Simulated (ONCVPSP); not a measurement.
# Cu: generating and testing an ONCV potential

Do these settings give a usable potential? It is generated, then checked for transferability, scattering, ghosts and hardness.

Method: ONCVPSP 4.0.1.1 (patched build), PBE, scalar-relativistic.

## Step 1: The atom and the settings

Typed settings, in words:

```
element                 : copper (Cu, Z = 29)
type                    : optimised norm-conserving Vanderbilt (ONCV)
frozen core             : [Ne]
valence charge          : 19
reference configuration : 3s2 3p6 3d9 (charge +2)
partial waves           : 3s: rc 1.05 bohr, ncon 4, nbas 7, qcut 12.1 1/bohr, 2 projectors, debl 2.9 Ha; 3p: rc 0.85 bohr, ncon 4, nbas 7, qcut 19.9 1/bohr, 2 projectors, debl 3.3 Ha; 3d: rc 1.25 bohr, ncon 3, nbas 8, qcut 11.5 1/bohr, 2 projectors, debl 1.2 Ha
local potential         : polynomial inside 0.60 bohr (lpopt 5, dvloc0 0 Ha)
core correction         : Teter function, fcfact 2, rcfact 1.5
```

## Step 2: Generating the potential

File Cu.dat:

```
# ATOM AND REFERENCE CONFIGURATION
# atsym  z   nc   nv     iexc    psfile
  Cu 29.00    3    3        4      upf
#
#   n    l    f
    1    0    2.00
    2    0    2.00
    2    1    6.00
    3    0    2.00
    3    1    6.00
    3    2    9.00
#
# PSEUDOPOTENTIAL AND OPTIMIZATION
# lmax
    2
#
#   l,   rc,      ep,       ncon, nbas, qcut
    0    1.05    0.00    4    7   12.10
    1    0.85    0.00    4    7   19.90
    2    1.25    0.00    3    8   11.50
#
# LOCAL POTENTIAL
# lloc, lpopt,  rc(5),   dvloc0
    4    5    0.60    0.00
#
# VANDERBILT-KLEINMAN-BYLANDER PROJECTORs
# l, nproj, debl
    0    2    2.90
    1    2    3.30
    2    2    1.20
#
# MODEL CORE CHARGE
# icmod, fcfact, rcfact
    3    2.00    1.50
#
# LOG DERIVATIVE ANALYSIS
# epsh1, epsh2, depsh
   -7.00    5.00    0.04
#
# OUTPUT GRID
# rlmax, drl
    6.00    0.01
#
# TEST CONFIGURATIONS
# ncnf
    4
# nvcnf
#   n    l    f
    4
    3    0    2.00
    3    1    6.00
    3    2   10.00
    4    0    1.00
#
    3
    3    0    2.00
    3    1    6.00
    3    2   10.00
#
    3
    3    0    2.00
    3    1    6.00
    3    2    8.00
#
    4
    3    0    2.00
    3    1    6.00
    3    2    9.00
    4    0    2.00
#
```

Launch:

```
$ oncvpsp.x < Cu.dat > Cu.out
```

Output in Cu.out (without the consistency checks and plot data):

```text
ONCVPSP  (Optimized Norm-Conservinng Vanderbilt PSeudopotential)
scalar-relativistic version 4.0.1.1, modified

#   n    l    f        energy (Ha)
    1    0    2.00    -3.2621756E+02
    2    0    2.00    -3.9990945E+01
    2    1    6.00    -3.4643423E+01
    3    0    2.00    -5.1554172E+00
    3    1    6.00    -3.5874390E+00
    3    2    9.00    -1.0888125E+00

Reference configufation results
  iterations    24
  all-electron total energy (Ha)   -1.65376575D+03

Begin loop to  construct optimized pseudo wave functions
and semi-local pseudopoentials for all angular momenta

WARNING wellstate: negative energy specified for n= 4 l=  0
WARNING scattering state with energy  0.25000000
WARNING will be used for the first projector

   Wellstate for l =  0  n =  5
     eigenvalue =   0.2500
     asymptotic potential =   0.7500
     half-point radius =  3.0873

Calculating optimized projector #   1

 for l=   0

    Fraction of norm inside rc  0.893806
    Optimizing pswf for qcut=  12.10 a_B^-1,  ecut=  73.25 Ha
    Residual kinetic energy error=  2.24D-06 Ha

    Energy error per electron        Cutoff
         Ha          eV             Ha
         0.01000     0.27211       41.19
         0.00100     0.02721       52.65
         0.00010     0.00272       61.54
         0.00001     0.00027       68.21

Calculating optimized projector #   2

 for l=   0

    Fraction of norm inside rc  0.022392
    Optimizing pswf for qcut=  12.10 a_B^-1,  ecut=  73.25 Ha
    Residual kinetic energy error=  1.41D-06 Ha

    Energy error per electron        Cutoff
         Ha          eV             Ha
         0.01000     0.27211       25.91
         0.00100     0.02721       44.23
         0.00010     0.00272       56.44
         0.00001     0.00027       66.09

WARNING wellstate: negative energy specified for n= 4 l=  1
WARNING scattering state with energy  0.25000000
WARNING will be used for the first projector

   Wellstate for l =  1  n =  5
     eigenvalue =   0.2500
     asymptotic potential =   0.7500
     half-point radius =  4.0027

Calculating optimized projector #   1

 for l=   1

    Fraction of norm inside rc  0.688703
    Optimizing pswf for qcut=  19.88 a_B^-1,  ecut= 197.61 Ha
    Residual kinetic energy error=  7.30D-08 Ha

    Energy error per electron        Cutoff
         Ha          eV             Ha
         0.01000     0.27211       67.67
         0.00100     0.02721      103.69
         0.00010     0.00272      130.53
         0.00001     0.00027      153.32

Calculating optimized projector #   2

 for l=   1

    Fraction of norm inside rc  0.020525
    Optimizing pswf for qcut=  19.88 a_B^-1,  ecut= 197.61 Ha
    Residual kinetic energy error=  1.72D-09 Ha

    Energy error per electron        Cutoff
         Ha          eV             Ha
         0.01000     0.27211       23.84
         0.00100     0.02721       53.82
         0.00010     0.00272       98.05
         0.00001     0.00027      125.15

   Wellstate for l =  2  n =  4
     eigenvalue =   0.1112
     asymptotic potential =   0.6112
     half-point radius =  2.8171

Calculating optimized projector #   1

 for l=   2

    Fraction of norm inside rc  0.790620
    Optimizing pswf for qcut=  11.51 a_B^-1,  ecut=  66.29 Ha
    Residual kinetic energy error=  2.05D-05 Ha

    Energy error per electron        Cutoff
         Ha          eV             Ha
         0.01000     0.27211       47.72
         0.00100     0.02721       55.64
         0.00010     0.00272       61.85
         0.00001     0.00027      102.99

Calculating optimized projector #   2

 for l=   2

    Fraction of norm inside rc  0.071085
    Optimizing pswf for qcut=  11.51 a_B^-1,  ecut=  66.29 Ha
    Residual kinetic energy error=  9.84D-06 Ha

    Energy error per electron        Cutoff
         Ha          eV             Ha
         0.01000     0.27211       42.42
         0.00100     0.02721       52.42
         0.00010     0.00272       59.93
         0.00001     0.00027       66.25

Construct Vanderbilt / Kleinmman-Bylander projectors

B matrix Hermiticity error, ll=   0
   1   2   -5.7311E-04

  Orthonormal projector coefficients  3.1053E+01  4.2062E+00

B matrix Hermiticity error, ll=   1
   1   2   -3.9285E-04

  Orthonormal projector coefficients  1.8240E+01  1.9254E+00

B matrix Hermiticity error, ll=   2
   1   2    1.3431E-04

  Orthonormal projector coefficients -6.6130E+00 -5.2803E+00

Model core correction analysis
  based on d2Exc/dn_idn_j

d2excae - all-electron derivatives

   -4.371149D-02   -4.057708D-02   -3.038287D-02
   -4.057726D-02   -3.901994D-02   -3.002906D-02
   -3.038322D-02   -3.002925D-02   -2.840040D-02

d2excps - pseudofunction derivatives with no core correction

   -4.754467D-02   -4.226734D-02   -3.171836D-02
   -4.226809D-02   -4.036089D-02   -3.198229D-02
   -3.171879D-02   -3.198242D-02   -2.954920D-02

rms 2nd derivative error    1.964242E-03

rmatch, rhocmatch    0.3649   61.1597

Teter function model core charge with specified parameters

d2excps - pseudofunction derivatives with core correction

   -4.089892D-02   -3.902024D-02   -3.076166D-02
   -3.902026D-02   -3.804163D-02   -3.105059D-02
   -3.076176D-02   -3.105068D-02   -2.908419D-02

rms 2nd derivative error    1.356337E-03

Pseudoatom total energy -191.607093

Diagnostic tests using Vanderbilt-Kleinman-Bylander pseudopotentials
  1 or more projectors used as specified by nproj input data

   l    rcore       rmatch      e in        delta e   norm test  slope test

   0   1.0520890   1.0840327  -5.1554172  -0.0000018   1.0002280   1.0002287
   0   1.0520890   1.0840327   0.2500000   0.0000935   1.0004926   1.0004926

   1   0.8533421   0.8792514  -3.5874390  -0.0000487   1.0002161   1.0002797
   1   0.8533421   0.8792514   0.2500000   0.0000600   1.0005400   1.0005400

   2   1.2513936   1.2893886  -1.0888125  -0.0000876   1.0001000   1.0000320
   2   1.2513936   1.2893886   0.1111875   0.0000055   1.0002938   1.0002938

 Testing for bound ghosts
   n   l    E NL Schr. Eq   E Basis Diag.   E Cutoff

   1   0       -5.155419       -5.155400    171.12

   2   1       -3.587488       -3.585557    305.16

   3   2       -1.088900       -1.086700    220.12

 Testing for highly-localized positive-energy ghosts
       l    <radius>/rc     E Basis Diag.   E Cutoff

       0        0.796082       19.896773    171.12  WARNING - GHOST(+)

Test configuration 0

   n   l     f        eae           eps        diff
   1   0  2.0000 -326.21755518
   2   0  2.0000  -39.99094519
   2   1  6.0000  -34.64342349
   3   0  2.0000   -5.15541721   -5.15541896   -1.75D-06
   3   1  6.0000   -3.58743895   -3.58748763   -4.87D-05
   3   2  9.0000   -1.08881248   -1.08890011   -8.76D-05

    Total energies and differences
      AE_ref= -1.65376575D+03  AE_tst= -1.65376575D+03  dif=  0.00D+00
      PS_ref= -1.91607093D+02  PS_tst= -1.91607093D+02  dif=  2.84D-14
      PSP excitation error= -2.84D-14

Test configuration 1

   n   l     f        eae           eps        diff
   1   0  2.0000 -325.27451999
   2   0  2.0000  -39.04522397
   2   1  6.0000  -33.69828223
   3   0  2.0000   -4.21529237   -4.21520947    8.29D-05
   3   1  6.0000   -2.65123870   -2.65109171    1.47D-04
   3   2 10.0000   -0.18516466   -0.18535515   -1.90D-04
   4   0  1.0000   -0.16941097   -0.16928939    1.22D-04

    Total energies and differences
      AE_ref= -1.65376575D+03  AE_tst= -1.65484922D+03  dif= -1.08D+00
      PS_ref= -1.91607093D+02  PS_tst= -1.92690685D+02  dif= -1.08D+00
      PSP excitation error=  1.23D-04

Test configuration 2

   n   l     f        eae           eps        diff
   1   0  2.0000 -325.59186900
   2   0  2.0000  -39.35290449
   2   1  6.0000  -34.00678728
   3   0  2.0000   -4.53200588   -4.53149837    5.08D-04
   3   1  6.0000   -2.96913099   -2.96837420    7.57D-04
   3   2 10.0000   -0.50194273   -0.50228741   -3.45D-04

    Total energies and differences
      AE_ref= -1.65376575D+03  AE_tst= -1.65454971D+03  dif= -7.84D-01
      PS_ref= -1.91607093D+02  PS_tst= -1.92391482D+02  dif= -7.84D-01
      PSP excitation error=  4.34D-04

Test configuration 3

   n   l     f        eae           eps        diff
   1   0  2.0000 -326.98917842
   2   0  2.0000  -40.78273461
   2   1  6.0000  -35.43330306
   3   0  2.0000   -5.90521701   -5.90470303    5.14D-04
   3   1  6.0000   -4.32924979   -4.32893779    3.12D-04
   3   2  8.0000   -1.79749025   -1.79349188    4.00D-03

    Total energies and differences
      AE_ref= -1.65376575D+03  AE_tst= -1.65233181D+03  dif=  1.43D+00
      PS_ref= -1.91607093D+02  PS_tst= -1.90174528D+02  dif=  1.43D+00
      PSP excitation error=  1.38D-03

Test configuration 4

   n   l     f        eae           eps        diff
   1   0  2.0000 -325.46576020
   2   0  2.0000  -39.25781283
   2   1  6.0000  -33.90875409
   3   0  2.0000   -4.40982368   -4.40963719    1.86D-04
   3   1  6.0000   -2.84098750   -2.84127283   -2.85D-04
   3   2  9.0000   -0.34980146   -0.34899511    8.06D-04
   4   0  2.0000   -0.21359831   -0.21378158   -1.83D-04

    Total energies and differences
      AE_ref= -1.65376575D+03  AE_tst= -1.65477676D+03  dif= -1.01D+00
      PS_ref= -1.91607093D+02  PS_tst= -1.92618457D+02  dif= -1.01D+00
      PSP excitation error=  3.61D-04
```

It took 3.6 s on 1 thread of Neoverse-V2, shared host.

The projector energies used in the s channel were -5.155, 0.250 Ha; the program set a typed value aside. The projector energies used in the p channel were -3.587, 0.250 Ha; the program set a typed value aside.

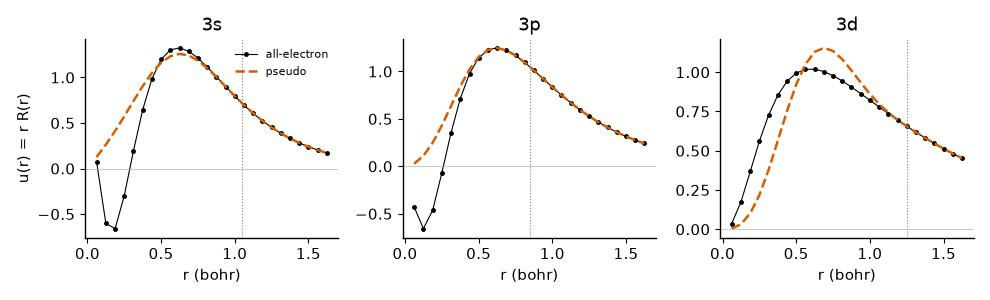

Bound waves of the atom and their pseudo partners (3s, 3p, 3d), with the matching radii dotted. The curves join 26 sampled radii, too few to resolve the innermost nodes.

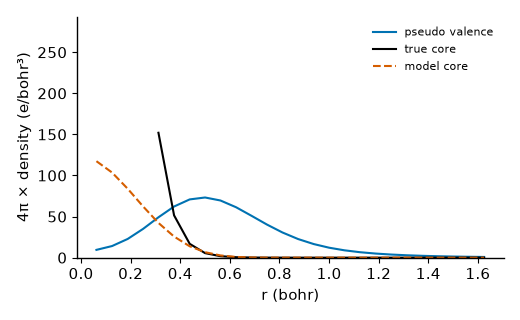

Valence density, true core and model core. The true core is left out near the nucleus, where the program caps it.

## Step 3: The configuration tests of the same run

The tests as a table, with energies relative to 3s2 3p6 3d9.

```csv
valence configuration,charge,ΔE all-electron (eV),error AE − PS (meV)
3s2 3p6 3d10 4s1,0,-29.483,+3.3
3s2 3p6 3d10,+1,-21.333,+12
3s2 3p6 3d8,+3,39.020,+38
3s2 3p6 3d9 4s2,0,-27.511,+9.8
```

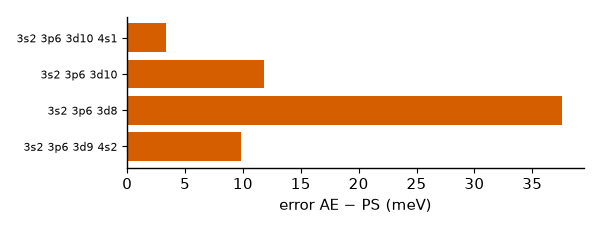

Error of the potential in each test configuration.

## Step 4: Logarithmic derivatives

Taken from the files of the generation run. The phase is arctan(r·R′/R) of the radial function R, unwrapped, with energies in Ha. A pole is an energy at which the radial function vanishes at the test radius. The pseudo phase is shifted by a multiple of π to meet the all-electron one at the reference energy. Levels narrower than the energy grid can be missing from the poles. The last column is the largest difference on the grid between −0.5 and +0.5 Ha.

| channel | radius (bohr) | reference (Ha) | poles AE | poles PS | window around the reference with phases within 0.05 rad (Ha) | largest difference near zero (rad) |
| --- | --- | --- | --- | --- | --- | --- |
| s | 1.06 | -5.16 | -3.62 | -3.62 | the whole range | 0.000 |
| p | 0.86 | -3.59 | 0.98 | 0.98 | the whole range | 0.000 |
| d | 1.27 | -1.09 | -0.19 | -0.19 | the whole range | 0.000 |

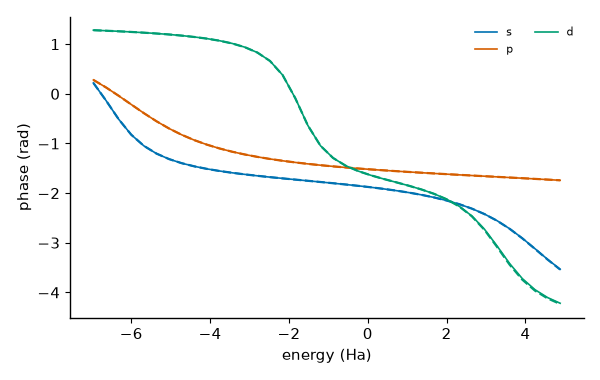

Phases by channel: all-electron solid, pseudo dashed.

## Step 5: Plane-wave cutoff and ghosts

From the same output: the cutoffs (Ha) at which the residual kinetic energy of the hardest occupied pseudo-wave falls to 1 and 0.1 mHa per electron are 104 Ha and 131 Ha.

The program's own ghost test: no bound ghost flagged; GHOST(+) flagged for s at 541.4 eV.

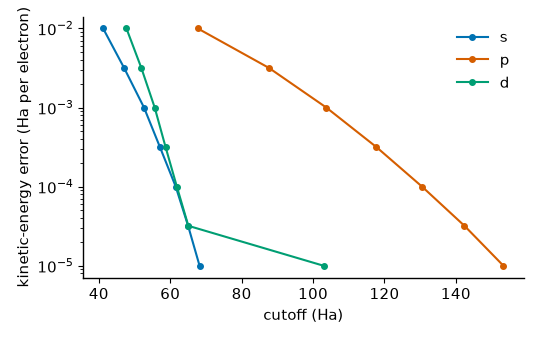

Convergence profile of the first projector's wave in each channel.

## Step 6: What came out

```
                                                quantity                                     value
  cutoffs for 1 and 0.1 mHa per electron, occupied waves                         104 Ha and 131 Ha
                                            bound ghosts                                none found
                                          GHOST(+) flags                               s at 541 eV
                            largest test error (AE − PS)                  +38 meV, for 3s2 3p6 3d8
largest phase difference near zero energy, channels read                                 0.000 rad
 rms error of d²Exc/dn², without and with the model core                         1.96 and 1.36 mHa
                 projector energies reset by the program  s: -5.155, 0.250 Ha; p: -3.587, 0.250 Ha
```

What this shows: The worst unpolarised test, 3s2 3p6 3d8, is off by 38 meV on 39.0 eV; by total energies transferability rates as fair. The potential is very hard: the looser tolerance needs 104 Ha. At the looser tolerance the 3p wave is the slowest; 3d needs 56 Ha. The program's ghost test flags no bound state. Near zero energy the phases of the channels with partial waves agree within 0.001 rad. The program also flags highly localised states, GHOST(+) (s). These are tests on the free atom; a crystal test is still owed.
